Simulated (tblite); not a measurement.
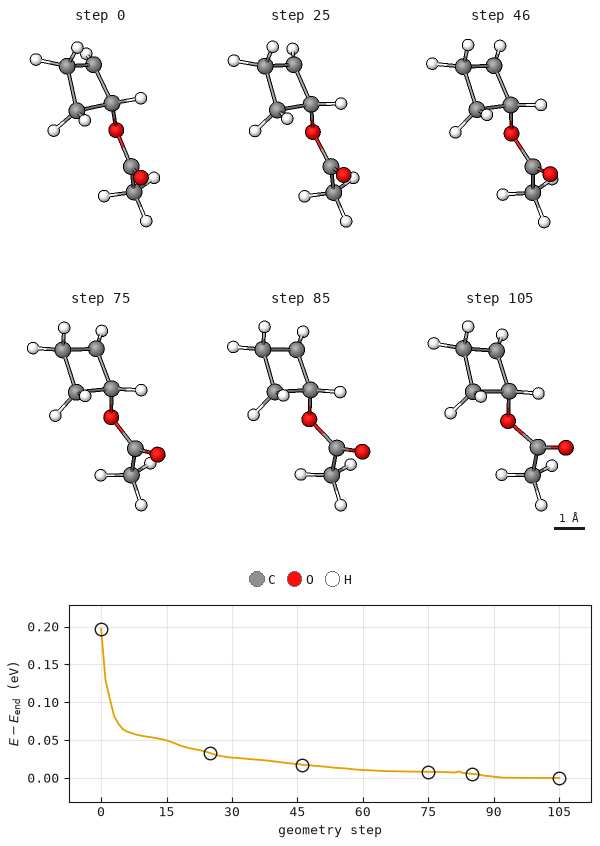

Frames of a relaxation of C6H9O2 (multiplicity 2), marked on the history of the run. The picture is a ball-and-stick view, seen from a free direction.

All numbers below come from GFN2-xTB geometry optimisation, gas phase in tblite. 

Describe the path.

Answer. After 105 geometry steps the energy has fallen by 0.197 eV. The atom that moves furthest after the best rigid fit is an O atom (1.06 Å). By element the largest moves are O 1.06 Å, H 0.55 Å, C 0.28 Å. Among the contacts that change: C–C 1.461 → 1.485 Å, C–O 1.356 → 1.334 Å, C–H 1.085 → 1.071 Å, C–H 1.099 → 1.085 Å. Bond angles that change, for instance: C–C–H 109.7° → 116.5°, C–C–H 127.2° → 131.9°, C–C–H 126.5° → 130.9°. Groups turn about C–O by about 45°, C–C by about 40°. Cost: 0.59 s on 1 thread of Arm Neoverse V1 (shared host). From step 0 to 25: an H atom moves most (0.28 Å), energy −0.164 eV. From step 25 to 46: an H atom moves most (0.29 Å), energy −0.015 eV. From step 46 to 75: an O atom moves most (0.29 Å), energy −0.010 eV. From step 75 to 85: an O atom moves most (0.22 Å), energy −0.003 eV. From step 85 to 105: an O atom moves most (0.21 Å), energy −0.005 eV.

```csv
step,"E − E(0), eV"
0,0.0000
1,-0.0679
2,-0.0926
3,-0.1157
4,-0.1258
5,-0.1329
6,-0.1362
7,-0.1380
8,-0.1399
9,-0.1412
10,-0.1422
15,-0.1477
20,-0.1575
25,-0.1644
30,-0.1705
35,-0.1728
40,-0.1756
45,-0.1789
50,-0.1816
55,-0.1843
60,-0.1868
65,-0.1882
70,-0.1887
75,-0.1892
80,-0.1898
85,-0.1920
90,-0.1957
95,-0.1971
100,-0.1972
105,-0.1972
```
